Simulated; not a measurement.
# Density of states of glassy 61P₂O₅-39K₂O (mol %)

Glassy 61P₂O₅-39K₂O (mol %). The cell has 152 atoms. It was melted and quenched with a classical force field, then relaxed with the functional used here. Calculated with the PBE functional (a plane-wave cutoff of 420 eV and the Γ point alone). The curves show what each element contributes.

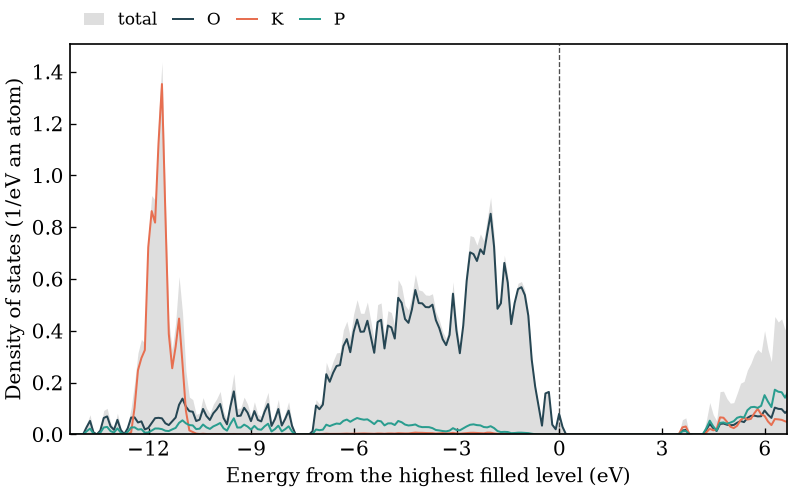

The gap between the highest filled and the lowest empty level is 3.6 eV. Only the Γ point was run; other k-points may narrow this a little. The uppermost 1.5 eV of filled states are almost all O p. The coloured curves come from projections on atomic orbitals, which miss part of the empty states. The lone peak at 3.6 eV is a single level: the Γ point catches only the bottom of that band, and more k-points would fill the empty stretch above it. Gaps from PBE are as a rule too small. This cell is one sample of the disorder; single levels at the edges of the gap, and with them its width, differ from sample to sample.

Run time: 49 s on 4 threads of Intel Xeon Platinum 8488C (Sapphire Rapids), shared host (SCF and DOS, PBE, K11P17O48, 152 atoms, k-mesh 1×1×1, cutoff 420 eV).
